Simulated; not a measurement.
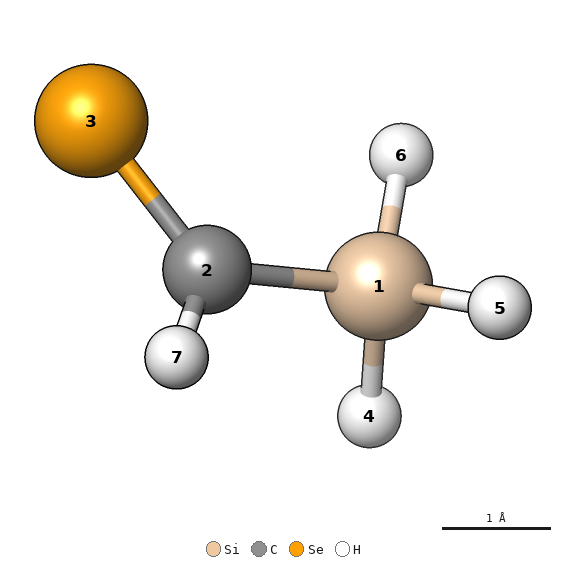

The atoms are numbered. The computed structure is the end point of a PBE0-D4/def2-TZVP optimisation. No frequency run is at hand to confirm it as a minimum.

List the bonds and their lengths.

| bond | length (Å) | order |
| --- | --- | --- |
| Si1–C2 | 1.871 | single |
| Si1–H4 | 1.489 | single |
| Si1–H5 | 1.489 | single |
| Si1–H6 | 1.480 | single |
| C2–Se3 | 1.754 | double |
| C2–H7 | 1.092 | single |

Run time: the PBE0-D4/def2-TZVP relaxation behind this (7 atoms in its input) took 19 s (wall time) on 2 threads of Arm Neoverse V2. The host was shared, and the program was a development build.
